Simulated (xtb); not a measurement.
CH7BFNSi: molecular dynamics (part 1 of 2)

- system: CH7BFNSi, SMILES B[SiH2]C(N)F
- method: GFN2-xTB, ALPB solvent benzaldehyde (xtb 6.7.1)

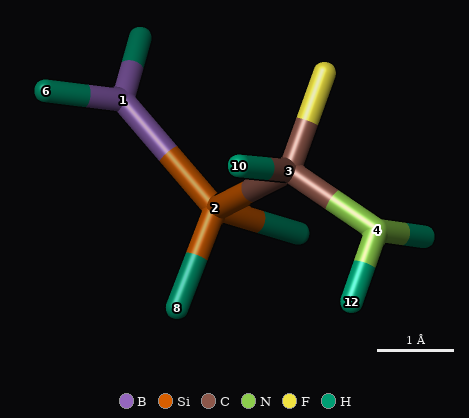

Figure 1. The structure as given in the input (stick view, seen at an oblique angle; atoms are numbered from 1 in the order of the input).

Input (mol.coord)
```
$coord
     -3.499585699921      2.481665825630     -0.485723864717  b
     -1.425055698663     -0.465248682157     -0.980964390198  si
      1.578798146984     -0.072697764014      1.145584102092  c
      3.642704107969     -1.789321196172      0.726648827798  n
      2.554439178689      2.312697853922      0.727057008641  f
     -4.803413577963      2.720563112579      1.308315977588  h
     -3.500513555448      4.183169559064     -1.897405971596  h
     -2.327277090974     -2.936626838764     -0.186920369891  h
     -0.309219665225     -1.001900665932     -3.502639497338  h
      1.081588526882     -0.070131515937      3.150989811437  h
      4.106766042120     -1.848841899919     -1.115654619730  h
      3.055690922972     -3.581520445232      1.293424935726  h
$end
```

File detailed.inp
```
$chrg 0
$spin 0
$md
   temp=298.15
   time=1
   step=1
   dump=100
   hmass=1
   shake=0
   sccacc=1
$scc
   temp=7000
$end
```

Hardware: 1 thread of AMD EPYC (Zen 5), 16 GiB of memory available, shared host.

Launch command:
```bash
xtb mol.coord --gfn2 --alpb benzaldehyde --acc 3 -I detailed.inp --md > out.txt
```

Output
```
* xtb version 6.7.1
   ID    Z sym.   atoms
    1    5 b      1
    2   14 si     2
    3    6 c      3
    4    7 n      4
    5    9 f      5
    6    1 h      6-12

           -------------------------------------------------
          |                Calculation Setup                |
           -------------------------------------------------

          program call               : xtb mol.coord --gfn2 --alpb benzaldehyde --acc 3 -I detailed.inp --md
          coordinate file            : mol.coord
          omp threads                :                     1

           -------------------------------------------------
          |                 G F N 2 - x T B                 |
           -------------------------------------------------

      * Hamiltonian:
        H0-scaling (s, p, d)           1.850000    2.230000    2.230000
        zeta-weighting                 0.500000
      * Dispersion:
        s8                             2.700000
        a1                             0.520000
        a2                             5.000000
        s9                             5.000000
      * Repulsion:
        kExp                           1.500000    1.000000
        rExp                           1.000000
      * Coulomb:
        alpha                          2.000000
        third order                    shell-resolved
        anisotropic                    true
        a3                             3.000000
        a5                             4.000000
        cn-shift                       1.200000
        cn-exp                         4.000000
        max-rad                        5.000000

      * Solvation model:               ALPB
        Solvent                        benzaldehyde
        Parameter file                 internal GFN2-xTB/ALPB
        Dielectric constant                1.8220E+01
        Reference state                gsolv [1 M gas/solution]
        Free energy shift                  2.2608E-03 Eh       1.4187E+00 kcal/mol
        Temperature                        2.9815E+02 K
        Density                            1.0400E+00 kg/L
        Solvent mass                       1.0612E+02 g/mol
        Interaction kernel             P16
        Born radius scaling (c1)           1.8187E+00
        Born radii integrator          GBOBC
        Born offset                        0.0000E+00 a0       0.0000E+00 AA
        H-bond correction              true
        Ion screening                  false
        Surface tension                    1.0000E-05 Eh       1.5569E+01 dyn/cm
        Grid points                               230 per atom

          ...................................................
          :                      SETUP                      :
          :.................................................:
          :  # basis functions                  33          :
          :  # atomic orbitals                  32          :
          :  # shells                           18          :
          :  # electrons                        30          :
          :  max. iterations                   250          :
          :  Hamiltonian                  GFN2-xTB          :
          :  restarted?                      false          :
          :  GBSA solvation                   true          :
          :  PC potential                    false          :
          :  electronic temp.         7000.0000000     K    :
          :  accuracy                    3.0000000          :
          :  -> integral cutoff          0.2022879E+02      :
          :  -> integral neglect         0.3000000E-07      :
          :  -> SCF convergence          0.3000000E-05 Eh   :
          :  -> wf. convergence          0.3000000E-03 e    :
          :  Broyden damping             0.4000000          :
          :  net charge                          0          :
          :  unpaired electrons                  0          :
          ...................................................

 iter      E             dE          RMSdq      gap      omega  full diag
   1    -16.3074317 -0.163074E+02  0.866E+00    2.79       0.0  T
   2    -16.3797210 -0.722893E-01  0.538E+00    1.36       1.0  T
   3    -16.3220502  0.576708E-01  0.407E+00    3.42       1.0  T
   4    -16.4252711 -0.103221E+00  0.158E+00    2.67       1.0  T
   5    -16.4289110 -0.363985E-02  0.705E-01    2.50       1.0  T
   6    -16.4290788 -0.167822E-03  0.406E-01    2.49       1.0  T
   7    -16.4293540 -0.275151E-03  0.200E-01    2.46       1.0  T
   8    -16.4293450  0.895874E-05  0.147E-01    2.45       1.0  T
   9    -16.4293784 -0.333978E-04  0.503E-02    2.42       1.0  T
  10    -16.4293833 -0.487122E-05  0.363E-02    2.42       1.0  T
  11    -16.4293859 -0.259942E-05  0.101E-02    2.43       2.9  T
  12    -16.4293860 -0.129841E-06  0.339E-03    2.43       8.5  T
  13    -16.4293860  0.276005E-08  0.726E-04    2.43      39.8  T
  14    -16.4293860 -0.163029E-08  0.691E-04    2.43      41.8  T

   *** convergence criteria satisfied after 14 iterations ***

         #    Occupation            Energy/Eh            Energy/eV
      -------------------------------------------------------------
         1        2.0000           -0.8086184             -22.0036
       ...           ...                  ...                  ...
         9        1.9990           -0.4873616             -13.2618
        10        1.9975           -0.4659561             -12.6793
        11        1.9943           -0.4475664             -12.1789
        12        1.9909           -0.4373022             -11.8996
        13        1.9826           -0.4228251             -11.5057
        14        1.9451           -0.3969621             -10.8019
        15        1.8045           -0.3671570              -9.9909 (HOMO)
        16        0.2811           -0.2777434              -7.5578 (LUMO)
        17        0.0033           -0.1759990              -4.7892
        18        0.0019           -0.1635599              -4.4507
        19        0.0009           -0.1471828              -4.0050
        20        0.0000           -0.0778239              -2.1177
       ...           ...                  ...                  ...
        32                          0.7578791              20.6229
      -------------------------------------------------------------
                  HL-Gap            0.0894136 Eh            2.4331 eV
             Fermi-level           -0.3178873 Eh           -8.6502 eV

 SCC (total)                   0 d,  0 h,  0 min,  0.004 sec
 SCC setup                      ...        0 min,  0.000 sec (  5.006%)
 Dispersion                     ...        0 min,  0.000 sec (  0.952%)
 classical contributions        ...        0 min,  0.000 sec (  0.245%)
 integral evaluation            ...        0 min,  0.001 sec ( 12.822%)
 iterations                     ...        0 min,  0.002 sec ( 54.473%)
 molecular gradient             ...        0 min,  0.001 sec ( 25.221%)
 printout                       ...        0 min,  0.000 sec (  1.078%)

         :::::::::::::::::::::::::::::::::::::::::::::::::::::
         ::                     SUMMARY                     ::
         :::::::::::::::::::::::::::::::::::::::::::::::::::::
         :: total energy             -16.300168352605 Eh    ::
         :: total w/o Gsasa/hb       -16.294391280388 Eh    ::
         :: gradient norm              0.044173295590 Eh/a0 ::
         :: HOMO-LUMO gap              2.433067512518 eV    ::
         ::.................................................::
         :: SCC energy               -16.429378142561 Eh    ::
         :: -> isotropic ES            0.051982532431 Eh    ::
         :: -> anisotropic ES          0.001742684518 Eh    ::
         :: -> anisotropic XC         -0.000972234908 Eh    ::
         :: -> dispersion             -0.006488210488 Eh    ::
         :: -> Gsolv                  -0.008777867000 Eh    ::
         ::    -> Gelec               -0.003000794784 Eh    ::
         ::    -> Gsasa               -0.007347479578 Eh    ::
         ::    -> Ghb                 -0.000690414807 Eh    ::
         ::    -> Gshift               0.002260822168 Eh    ::
         :: repulsion energy           0.129209789956 Eh    ::
         :: add. restraining           0.000000000000 Eh    ::
         :: total charge              -0.000000000000 e     ::
         :::::::::::::::::::::::::::::::::::::::::::::::::::::

           -------------------------------------------------
          |                Property Printout                |
           -------------------------------------------------

    * Orbital Energies and Occupations

         #    Occupation            Energy/Eh            Energy/eV
      -------------------------------------------------------------
         1        2.0000           -0.8086184             -22.0036
       ...           ...                  ...                  ...
         3        2.0000           -0.6408334             -17.4380
         4        2.0000           -0.5912848             -16.0897
         5        2.0000           -0.5581511             -15.1881
         6        1.9999           -0.5363243             -14.5941
         7        1.9997           -0.5110080             -13.9052
         8        1.9994           -0.4984857             -13.5645
         9        1.9990           -0.4873616             -13.2618
        10        1.9975           -0.4659561             -12.6793
        11        1.9943           -0.4475664             -12.1789
        12        1.9909           -0.4373022             -11.8996
        13        1.9826           -0.4228251             -11.5057
        14        1.9451           -0.3969621             -10.8019
        15        1.8045           -0.3671570              -9.9909 (HOMO)
        16        0.2811           -0.2777434              -7.5578 (LUMO)
        17        0.0033           -0.1759990              -4.7892
        18        0.0019           -0.1635599              -4.4507
        19        0.0009           -0.1471828              -4.0050
        20        0.0000           -0.0778239              -2.1177
        21        0.0000           -0.0496397              -1.3508
        22        0.0000            0.0357861               0.9738
        23                          0.0901475               2.4530
        24                          0.1455842               3.9615
        25                          0.1679779               4.5709
        26                          0.2244150               6.1066
       ...                                ...                  ...
        32                          0.7578791              20.6229
      -------------------------------------------------------------
                  HL-Gap            0.0894136 Eh            2.4331 eV
             Fermi-level           -0.3178873 Eh           -8.6502 eV
```

The xtb run behind this (12 atoms in its input) took 2.7 s on one thread of AMD EPYC 9R45 (Zen 5). The machine was shared with other jobs, which can slow a run.
